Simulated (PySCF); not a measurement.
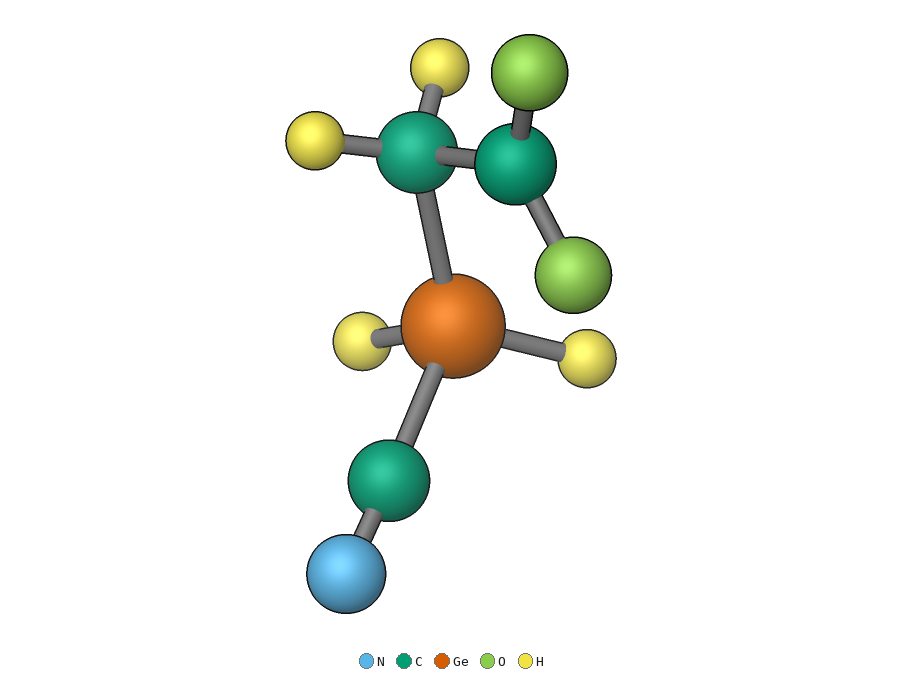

The species has charge −1 and is a spin singlet. Computed geometry: GFN2-xTB optimisation. No frequency run is at hand to confirm it as a minimum. Properties computed with CAM-B3LYP/def2-SVPD, gas phase (PySCF 2.14.0).

What is the HOMO energy (Kohn–Sham orbital)?

Answer. −3.84 eV.

Give the mean static polarisability at this level.

Answer. 83.5 bohr³.

The geometry is semi-empirical. Around Ge such bond lengths and angles can be off by a tenth of an ångström or more and by several degrees, and values that hang on the shape move with them.

Time and hardware: the TDDFT CAM-B3LYP/def2-SVPD run behind this (11 atoms in its input) took 69 s on one thread of Arm Neoverse N1, with a peak memory of 0.9 GiB. The host was shared, so the time is rough.
